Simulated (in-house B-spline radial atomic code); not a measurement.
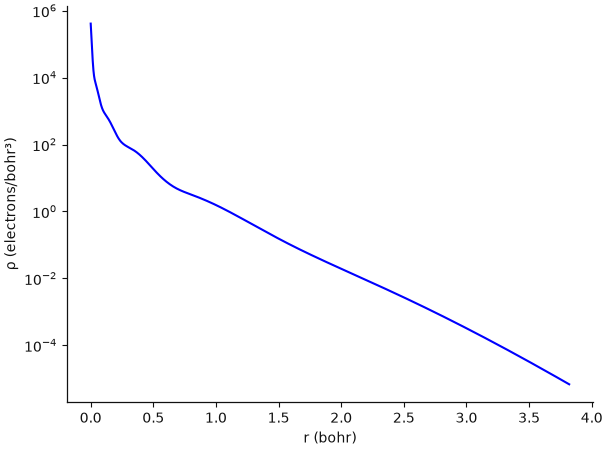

System: the Po¹⁰⁺ ion, configuration [Kr] 4d9 4f14 5s2 5p6 5d6 6s1 (high spin). The calculation used an in-house B-spline radial code at this level: non-relativistic PBE, spin-polarised, spherical fractional occupations, point nucleus, basis-set limit.

The plot shows the electron density ρ(r) on a logarithmic scale.

### Describe it and give its main numbers.

The density falls from 410000 electrons/bohr³ at the inner end (r = 0.00024 bohr) to 0.001 at r = 2.74 bohr, a common measure of the size of an atom or ion. The highest occupied orbital, 6s up (⟨r⟩ = 1.68 bohr, −133.3 eV), is also the most diffuse and sets the fall-off far out: over the last part drawn ln ρ falls by 4.7 per bohr, against 2√(−2ε) = 6.3 for the pure exponential. At the nucleus d ln ρ/dr is −170 per bohr, near the cusp value −2Z = −168. The steps in the slope mark the shells; the radial density has its minima at 0.023, 0.094 and 0.25 bohr.

Timing: the calculation behind this took 0.24 s on one thread (processor not recorded).
